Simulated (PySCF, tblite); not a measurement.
# C₃H₁₂BN₃Si₂: geometry, infrared bands and NMR shifts

Aim: predict the infrared bands and NMR shifts of C₃H₁₂BN₃Si₂ (`N#CC[C@H]1[SiH2][SiH2]N1[BH2-][NH3+]`).

Computed with tblite 0.8.0 and PySCF 2.14.0, with density-fitted response routines of our own, on a single molecule in the gas phase. Atoms are numbered from 0 throughout.

### 1 The starting structure

21 atoms, charge 0, multiplicity 1; geometry from: force field or distance geometry start.

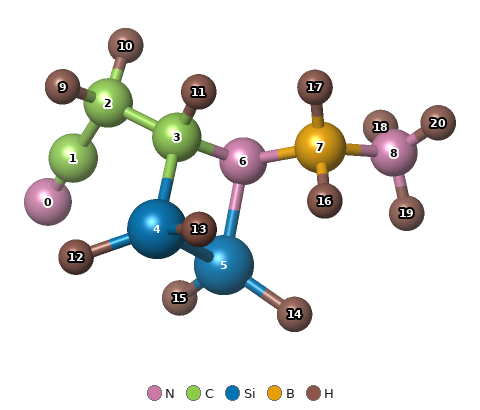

The starting geometry (nitrogen pink, carbon green, silicon blue, boron amber, hydrogen brown), atoms numbered.

### 2 Optimising the geometry with GFN2-xTB

Job settings and geometry (Å):

```
{"job": {"kind": "relax", "xc": "GFN2-xTB", "basis": "xTB"}, "charge": 0, "multiplicity": 1}
N     -3.144400    -1.870400     0.273700
C     -2.596600    -1.192300    -0.464800
C     -1.856000    -0.368500    -1.385300
C     -0.737600     0.346400    -0.722700
Si    -1.200800     1.475400     0.700200
Si    -0.237500    -0.290400     1.571000
N      0.291500    -0.469800    -0.127400
B      1.650100     0.254500    -0.261700
N      2.828200    -0.662600     0.042500
H     -2.552500     0.424700    -1.806100
H     -1.472500    -0.923700    -2.275300
H     -0.245700     0.990300    -1.492100
H     -2.616700     1.574600     1.005300
H     -0.435800     2.727500     0.697600
H      0.861600    -0.024900     2.521400
H     -1.100000    -1.337800     2.114000
H      1.656400     1.098900     0.587000
H      1.706800     0.761300    -1.320200
H      2.612300    -1.601900    -0.339800
H      2.921900    -0.672000     1.088800
H      3.658400    -0.222200    -0.406500
```

Command:

```console
$ OMP_NUM_THREADS=1 python probes_run.py task.json out
```

One launch serves the whole session: the jobs run in the order shown.

The program printed:

```text
step      E/eV     max force
  0    -704.87768    2.575
  1    -705.22762    1.293
  2    -705.26410    5.168
  3    -705.40109    0.846
  4    -705.47609    1.048
  5    -705.59816    0.895
  6    -705.64289    0.498
  7    -705.71682    0.841
  8    -705.77566    0.956
  9    -705.83143    0.542
 10    -705.87663    0.501
 11    -705.91899    0.589
 12    -705.95051    0.487
 13    -705.97328    0.337
 14    -705.99288    0.283
 15    -706.01218    0.431
 16    -706.03079    0.403
 17    -706.04859    0.434
 18    -706.06587    0.345
 19    -706.08539    0.334
 20    -706.10841    0.356
 21    -706.13115    0.420
 22    -706.15136    0.414
 23    -706.17199    0.351
 24    -706.19279    0.368
 25    -706.21211    0.302
 26    -706.22961    0.342
 27    -706.24497    0.321
 28    -706.26126    0.301
 29    -706.27928    0.324
 30    -706.29672    0.301
 31    -706.31322    0.298
 32    -706.32833    0.341
 33    -706.34355    0.366
 34    -706.35912    0.341
 35    -706.36833    0.378
 36    -706.38339    0.260
 37    -706.39269    0.272
 38    -706.40594    0.273
 39    -706.41705    0.332
 40    -706.43296    0.285
 41    -706.44454    0.304
 42    -706.45509    0.251
 43    -706.46421    0.260
 44    -706.47306    0.280
 45    -706.48210    0.301
 46    -706.49182    0.267
 47    -706.50204    0.203
 48    -706.51018    0.221
 49    -706.51574    0.205
 50    -706.52102    0.153
 51    -706.52495    0.134
 52    -706.52920    0.162
 53    -706.53443    0.184
 54    -706.54120    0.231
 55    -706.54945    0.253
 56    -706.55967    0.245
 57    -706.57089    0.217
 58    -706.58046    0.243
 59    -706.58753    0.230
 60    -706.59369    0.214
 61    -706.59980    0.221
 62    -706.60737    0.215
 63    -706.61645    0.352
 64    -706.62197    0.168
 65    -706.62529    0.310
 66    -706.62868    0.108
 67    -706.63155    0.100
 68    -706.63405    0.107
 69    -706.63609    0.105
 70    -706.63797    0.137
 71    -706.64003    0.095
 72    -706.64286    0.107
 73    -706.64696    0.145
 74    -706.65084    0.168
 75    -706.65401    0.160
 76    -706.65633    0.141
 77    -706.65882    0.138
 78    -706.66276    0.145
 79    -706.66684    0.200
 80    -706.67159    0.213
 81    -706.67547    0.186
 82    -706.67889    0.107
 83    -706.68171    0.101
 84    -706.68332    0.157
 85    -706.68396    0.119
 86    -706.68546    0.086
 87    -706.68678    0.114
 88    -706.68828    0.085
 89    -706.68967    0.081
 90    -706.69078    0.080
 91    -706.69191    0.081
 92    -706.69353    0.094
 93    -706.69553    0.087
 94    -706.69712    0.100
 95    -706.69811    0.095
 96    -706.69923    0.098
 97    -706.70077    0.102
 98    -706.70376    0.097
 99    -706.70630    0.124
100    -706.70871    0.150
101    -706.71071    0.163
102    -706.71288    0.173
103    -706.71513    0.304
104    -706.71747    0.304
105    -706.72175    0.161
106    -706.72653    0.169
107    -706.73310    0.319
108    -706.74155    0.204
109    -706.75176    0.872
110    -706.75759    0.568
111    -706.76834    0.617
112    -706.78610    0.180
113    -706.79629    0.639
114    -706.80727    0.441
115    -706.81136    0.257
116    -706.81690    0.190
117    -706.82473    0.163
118    -706.82857    0.173
119    -706.83217    0.120
120    -706.83545    0.111
121    -706.83862    0.157
122    -706.84088    0.139
123    -706.84280    0.114
124    -706.84466    0.086
125    -706.84805    0.106
126    -706.85005    0.119
127    -706.85234    0.100
128    -706.85358    0.100
129    -706.85486    0.083
130    -706.85643    0.096
131    -706.85824    0.101
132    -706.86003    0.096
133    -706.86193    0.106
134    -706.86430    0.108
135    -706.86715    0.123
136    -706.86968    0.103
137    -706.87115    0.062
138    -706.87187    0.050
139    -706.87237    0.053
140    -706.87285    0.061
141    -706.87344    0.079
142    -706.87422    0.108
143    -706.87508    0.104
144    -706.87583    0.095
145    -706.87656    0.072
146    -706.87743    0.071
147    -706.87840    0.062
148    -706.87906    0.051
149    -706.87951    0.052
150    -706.87997    0.069
151    -706.88057    0.074
152    -706.88121    0.071
153    -706.88174    0.062
154    -706.88212    0.079
155    -706.88245    0.084
156    -706.88280    0.079
157    -706.88313    0.056
158    -706.88341    0.039
159    -706.88370    0.038
160    -706.88402    0.041
161    -706.88434    0.035
162    -706.88457    0.026
163    -706.88470    0.021
164    -706.88478    0.019
165    -706.88486    0.023
166    -706.88495    0.019
167    -706.88503    0.019
168    -706.88511    0.019
169    -706.88518    0.018
170    -706.88524    0.017
171    -706.88531    0.018
172    -706.88538    0.019
173    -706.88545    0.030
174    -706.88553    0.032
175    -706.88560    0.026
176    -706.88566    0.018
177    -706.88570    0.010
```

Step by step: (not every step is listed)

```csv
step,energy from step 0 (eV),largest force (eV/Å)
0,0.0000,2.5749
1,-0.3499,1.2925
2,-0.3864,5.1684
3,-0.5234,0.8459
4,-0.5984,1.0479
5,-0.7205,0.8954
6,-0.7652,0.4984
7,-0.8391,0.8414
8,-0.8980,0.9558
24,-1.3151,0.3679
40,-1.5553,0.2848
56,-1.6820,0.2453
72,-1.7652,0.1065
88,-1.8106,0.0850
104,-1.8398,0.3039
120,-1.9578,0.1110
136,-1.9920,0.1030
152,-2.0035,0.0706
168,-2.0074,0.0186
172,-2.0077,0.0186
173,-2.0078,0.0296
174,-2.0078,0.0323
175,-2.0079,0.0258
176,-2.0080,0.0177
177,-2.0080,0.0095
```

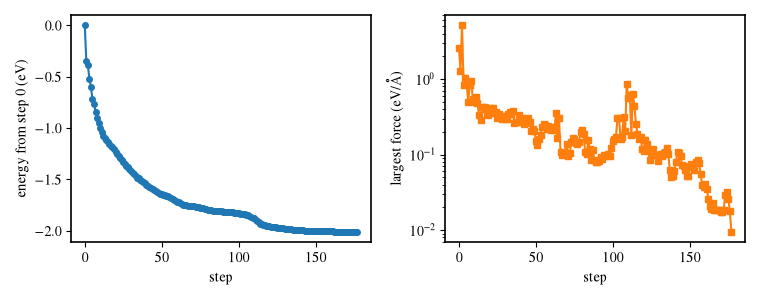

Energy and force, step by step.

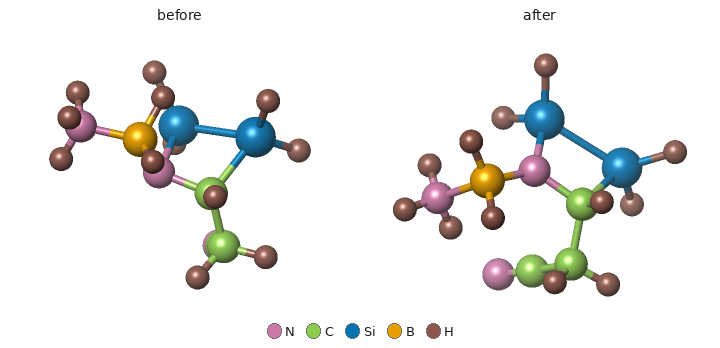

The geometry before (left) and after (right).

Close pairs (by a distance rule), those that changed most:

```csv
bond,before (Å),after (Å),change (Å)
B7–N8,1.524,1.684,+0.161
Si4–Si5,2.192,2.308,+0.116
Si5–N6,1.788,1.719,-0.069
C2–C3,1.484,1.548,+0.064
C3–Si4,1.875,1.936,+0.061
N6–B7,1.545,1.497,-0.049
C2–H9,1.136,1.092,-0.044
N8–H19,1.051,1.013,-0.037
```

The final coordinates are the input of the step that follows.

### 3 Vibrational analysis with GFN2-xTB

Job settings and geometry (Å):

```
{"job": {"kind": "ir", "xc": "GFN2-xTB", "basis": "xTB"}, "charge": 0, "multiplicity": 1}
N     -1.120910    -2.392222    -0.478955
C     -1.283321    -1.338880    -0.905041
C     -1.352888    -0.014018    -1.427393
C     -0.771270     1.006207    -0.419158
Si    -1.836160     1.343792     1.161744
Si     0.238110     0.696597     1.939183
N      0.455695     0.553634     0.239802
B      1.671282     0.103246    -0.507894
N      1.815841    -1.539445    -0.165629
H     -2.386950     0.249121    -1.661856
H     -0.768037    -0.004571    -2.353057
H     -0.565761     1.913733    -1.004209
H     -3.022653     0.473678     1.161046
H     -2.364532     2.715039     1.155866
H      1.110853     1.662824     2.627706
H      0.425949    -0.589314     2.653473
H      2.683781     0.572287    -0.082251
H      1.561574     0.178892    -1.692534
H      0.923218    -1.997286    -0.355152
H      2.017449    -1.616614     0.824441
H      2.559812    -1.959759    -0.710604
```

The program printed:

```text
mode    cm-1     km/mol
  1      44.1     10.12
  2      55.8      0.82
  3      95.4      2.87
  4     134.2     14.01
  5     177.9     21.74
  6     192.6      1.84
  7     245.8      5.65
  8     259.4     10.82
  9     301.4     11.02
 10     308.5      9.77
 11     358.8      4.11
 12     377.0      2.44
 13     399.8      0.27
 14     408.1      6.81
 15     454.4      7.54
 16     494.5      5.15
 17     520.4     43.27
 18     561.5    200.82
 19     573.7    295.69
 20     604.1     18.73
 21     644.3     33.62
 22     669.8     27.28
 23     675.2     59.60
 24     685.9    318.55
 25     763.0     13.68
 26     812.2    241.55
 27     842.8    198.36
 28     870.6     30.26
 29     912.8      6.76
 30     947.4     37.66
 31     981.1     39.26
 32    1036.4     39.39
 33    1077.6    303.12
 34    1095.7     58.07
 35    1108.6     58.08
 36    1133.7     63.17
 37    1197.3     40.42
 38    1221.3    239.66
 39    1233.1     10.54
 40    1245.7    178.51
 41    1320.3      2.00
 42    1414.1     11.46
 43    1478.1     35.85
 44    1502.2     60.07
 45    2036.4    392.56
 46    2137.9    198.26
 47    2169.6    603.56
 48    2187.8    292.71
 49    2381.8    249.97
 50    2409.1    278.61
 51    2437.5    227.97
 52    2843.7     83.58
 53    2934.8     11.96
 54    2963.5     13.48
 55    3316.8    116.91
 56    3433.9     10.07
 57    3453.9      7.57
```

The strongest bands and the atoms that carry them (share of the mass-weighted mode):

```csv
cm⁻¹,km/mol,atoms
574,295.7,"H12 33 %, H13 14 %, H15 14 %, H14 12 %"
686,318.6,"H15 18 %, H14 17 %, H13 15 %, H12 10 %"
1078,303.1,"H16 36 %, H17 22 %, B7 17 %"
2036,392.6,H15 91 %
2170,603.6,"H12 81 %, H13 11 %"
2188,292.7,"H13 86 %, H12 12 %"
2382,250.0,"C1 60 %, N0 38 %"
2409,278.6,H16 85 %
```

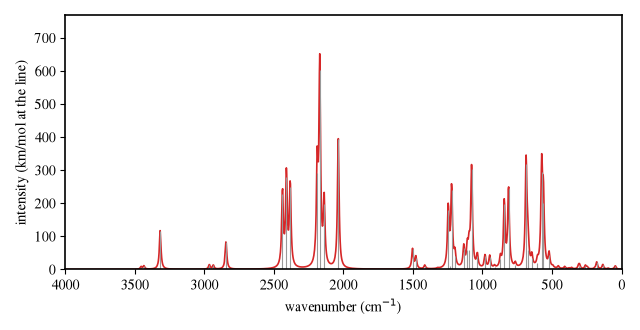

The infrared spectrum from these modes, unscaled. Lines are broadened to a width of 14 cm⁻¹ (Lorentzian).

### 4 Shielding tensors: PBE0/pcSseg-1

Same as in step 3 but for these lines:

```diff
@@ -1,2 +1,2 @@
-{"job": {"kind": "ir", "xc": "GFN2-xTB", "basis": "xTB"}, "charge": 0, "multiplicity": 1}
+{"job": {"kind": "nmr", "xc": "PBE0", "basis": "pcSseg-1"}, "charge": 0, "multiplicity": 1}
 N     -1.120910    -2.392222    -0.478955
```

Method: GIAO PBE0/pcSseg-1 NMR shielding, non-relativistic, gas phase.

The program printed:

```text
coarse grid: 18224 points
cycle   1  E = -888.8336830410  dE =  1.038e+00  |g| = 5.986e-01  |ddm| = 4.153e+00
cycle   2  E = -888.6671415296  dE =  1.665e-01  |g| = 1.054e+00  |ddm| = 1.994e+00
cycle   3  E = -888.9228830427  dE = -2.557e-01  |g| = 1.434e-01  |ddm| = 1.362e+00
cycle   4  E = -888.9261383061  dE = -3.255e-03  |g| = 8.174e-02  |ddm| = 1.584e-01
cycle   5  E = -888.9275340033  dE = -1.396e-03  |g| = 2.689e-02  |ddm| = 9.033e-02
cycle   6  E = -888.9276847611  dE = -1.508e-04  |g| = 4.879e-03  |ddm| = 2.448e-02
cycle   7  E = -888.9276897405  dE = -4.979e-06  |g| = 1.435e-03  |ddm| = 5.591e-03
final grid: 166128 points
cycle   8  E = -888.9719192382  dE = -5.369e-05  |g| = 9.089e-03  |ddm| = 3.818e-02
cycle   9  E = -888.9719034228  dE =  1.582e-05  |g| = 1.227e-02  |ddm| = 2.304e-02
cycle  10  E = -888.9719384522  dE = -3.503e-05  |g| = 1.638e-03  |ddm| = 1.455e-02
cycle  11  E = -888.9719390044  dE = -5.522e-07  |g| = 4.754e-04  |ddm| = 2.000e-03
cycle  12  E = -888.9719390434  dE = -3.901e-08  |g| = 1.870e-04  |ddm| = 4.357e-04
cycle  13  E = -888.9719390494  dE = -6.023e-09  |g| = 9.257e-05  |ddm| = 1.696e-04
cycle  14  E = -888.9719390512  dE = -1.774e-09  |g| = 1.784e-05  |ddm| = 7.906e-05
cycle  15  E = -888.9719390513  dE = -7.321e-11  |g| = 3.617e-06  |ddm| = 1.808e-05
converged SCF energy = -888.9719390513

GIAO shielding tensors (ppm)
atom      isotropic    diamagn.    paramagn.     s11        s22        s33       span
  0 N      -27.060     340.972    -368.032   -195.380   -181.868    296.069    491.450
  1 C       53.804     264.498    -210.694    -63.179    -57.936    282.529    345.708
  2 C      162.694     253.956     -91.262    140.504    168.664    178.914     38.409
  3 C      133.061     245.692    -112.631    108.973    121.095    169.117     60.144
  4 Si     401.814     882.403    -480.589    356.214    373.294    475.936    119.722
  5 Si     391.905     882.789    -490.884    331.439    361.178    483.098    151.659
  6 N      211.371     330.837    -119.466    183.324    191.577    259.214     75.891
  7 B      114.076     191.872     -77.796     99.653    117.550    125.025     25.372
  8 N      214.917     320.383    -105.466    193.897    213.496    237.358     43.461
  9 H       29.538      28.987       0.550     25.323     27.278     36.012     10.689
 10 H       28.163      30.705      -2.541     24.766     25.792     33.931      9.165
 11 H       27.830      31.454      -3.624     23.898     26.815     32.777      8.880
 12 H       27.300      30.902      -3.603     23.781     26.830     31.288      7.507
 13 H       27.070      30.254      -3.184     24.048     24.746     32.416      8.368
 14 H       26.096      30.188      -4.092     22.935     23.525     31.826      8.890
 15 H       25.899      31.643      -5.743     22.049     24.286     31.363      9.314
 16 H       28.882      31.928      -3.045     24.880     29.245     32.522      7.641
 17 H       29.177      32.926      -3.750     26.097     29.009     32.425      6.328
 18 H       26.485      34.591      -8.106     17.869     22.510     39.076     21.207
 19 H       28.621      32.642      -4.021     22.569     26.663     36.631     14.061
 20 H       29.434      29.492      -0.058     23.933     24.195     40.175     16.242
```

Wall time 2.6 min (1 thread of Intel Xeon at 2.50GHz, shared host); peak memory 1.1 GiB.

Shifts follow as δ = σ(reference) − σ, with reference shieldings (ppm) from runs at the same level and on the same kind of geometry: ¹H TMS 31.72, ¹³C TMS 186.9, ²⁹Si TMS 349.2, ¹⁵N NH3 267.7, ¹¹B BF3·OEt2 100.1. The references are single molecules in the gas phase, so shifts against H2O, NH3, PH3, H3PO4 or CFCl3 are not on the usual liquid scales and can be off by tens of ppm. Atoms listed in one row are averaged.

```csv
atoms,environment,σ (ppm),δ (ppm),δ scaled to CDCl3
C1,nitrile carbon,53.8,133.1,128.0
C3,sp3 CH bonded to N and Si,133.1,53.9,50.7
C2,sp3 CH2 α to a nitrile,162.7,24.2,21.7
H15,"hydrogen on a silicon bonded to N, Si, in a 4-membered ring",25.90,5.82,–
H14,"hydrogen on a silicon bonded to N, Si, in a 4-membered ring",26.10,5.62,–
H13,"hydrogen on a silicon bonded to C, Si, in a 4-membered ring",27.07,4.65,–
H12,"hydrogen on a silicon bonded to C, Si, in a 4-membered ring",27.30,4.42,–
H11,hydrogen on an sp3 CH bonded to N and Si,27.83,3.89,3.77
H10,hydrogen on an sp3 CH2 α to a nitrile,28.16,3.55,3.46
"H18, H19, H20",hydrogen on a donor nitrogen of a Lewis adduct,28.18,3.54,–
H16,hydrogen on a boron bonded to 2 N,28.88,2.83,–
H17,hydrogen on a boron bonded to 2 N,29.18,2.54,–
H9,hydrogen on an sp3 CH2 α to a nitrile,29.54,2.18,2.16
N0,nitrile nitrogen,-27.1,294.8,–
N6,"nitrogen bonded to C, B, Si, in a 4-membered ring",211.4,56.4,–
N8,donor nitrogen of a Lewis adduct,214.9,52.8,–
Si5,"silicon bonded to N, Si, 2 H, in a 4-membered ring",391.9,-42.7,–
Si4,"silicon bonded to C, Si, 2 H, in a 4-membered ring",401.8,-52.7,–
B7,"boron bonded to 2 N, 2 H",114.1,-14.0,–
```

The scaled column applies a straight-line fit of computed shieldings to shifts measured in CDCl3 (root-mean-square error 0.16 ppm for H, 1.9 ppm for C).

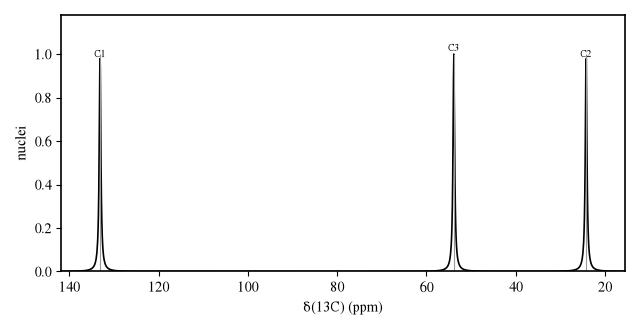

¹³C lines at the computed shifts, without couplings. Lines are broadened to a width of 0.44 ppm (Lorentzian).

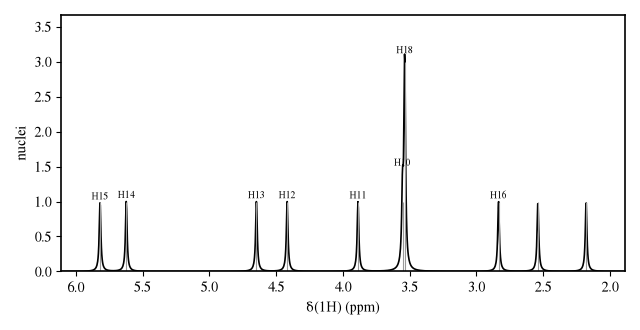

¹H lines at the computed shifts, without couplings. Lines are broadened to a width of 0.01 ppm (Lorentzian).

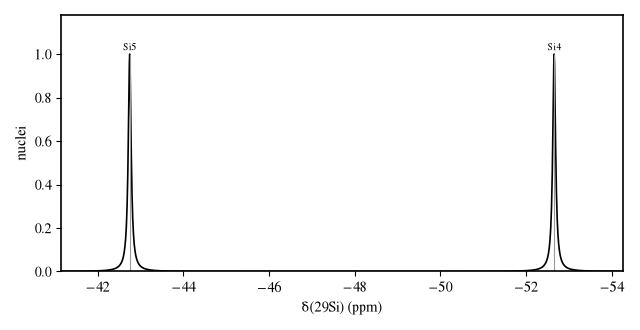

²⁹Si lines at the computed shifts, without couplings. Lines are broadened to a width of 0.08 ppm (Lorentzian).

The run also stored atomic charges by several schemes (e):

```csv
atoms,Mulliken,IAO,Hirshfeld,ESP fit
N0,-0.33,-0.29,-0.22,-0.54
C1,0.10,0.18,0.11,0.50
C2,-0.17,-0.31,-0.05,-0.56
C3,-0.18,-0.23,-0.06,0.18
Si4,0.28,0.40,0.23,0.07
Si5,0.50,0.61,0.27,0.36
N6,-0.81,-0.58,-0.24,-0.49
B7,0.14,-0.14,0.00,0.36
N8,-0.35,-0.44,-0.10,-0.52
```

Mulliken charges:

N0 -0.33; C1 0.10; C2 -0.17; C3 -0.18; Si4 0.28; Si5 0.50; N6 -0.81; B7 0.14; N8 -0.35; H9 0.18; H10 0.18; H11 0.14; H12 -0.05; H13 -0.05; H14 -0.08; H15 -0.10; H16 -0.02; H17 -0.04; H18 0.23; H19 0.22; H20 0.22

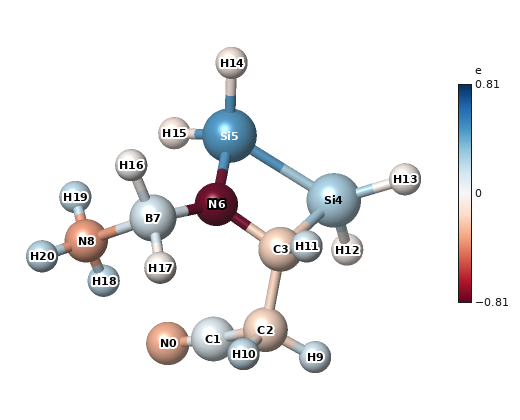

Mulliken charges, as colours on the atoms.

Mayer bond orders: N0–C1 2.93, C1–C2 1.03, C2–C3 0.99, C3–Si4 0.84, Si4–Si5 0.92, Si5–N6 1.03, N6–B7 0.85, B7–N8 0.58, N6–C3 0.98.

Ring of atoms C3, Si4, Si5, N6: NICS(0) -1.6, NICS(1) -1.3, NICS(1)zz 4.0 ppm (means of both faces).

### 5 Summary of results

| quantity | value |
| --- | --- |
| strongest single infrared mode (GFN2-xTB) | 2170 cm⁻¹, 604 km/mol |
| zero-point energy (GFN2-xTB) | 94.6 kcal/mol |
| ¹³C shifts against TMS (PBE0/pcSseg-1) | 133.1, 53.9, 24.2 ppm |
| ¹H shifts against TMS (PBE0/pcSseg-1, means over atoms taken as alike) | 5.82, 5.62, 4.65, 4.42, 3.89, 3.55, 3.54, 2.83, 2.54, 2.18 ppm |
| ¹⁵N shifts against NH3 (PBE0/pcSseg-1) | 294.8, 56.4, 52.8 ppm |
| ²⁹Si shifts against TMS (PBE0/pcSseg-1) | -42.7, -52.7 ppm |
| ¹¹B shifts against BF3·OEt2 (PBE0/pcSseg-1) | -14.0 ppm |

**Reading.** Relaxing lowered the energy by 2.008 eV in 177 steps; the close pair that moved most is B7–N8, from 1.524 to 1.684 Å. All 57 modes are real, so the xTB geometry is a minimum. The strongest single mode, at 2170 cm⁻¹, moves mainly H12. GFN2-xTB is a fitted tight-binding method: band positions and strengths are rough. Its intensities can rank the bands wrongly. At PBE0/pcSseg-1: Shielding is most anisotropic at N0 (span 491 ppm, paramagnetic term -368 ppm).
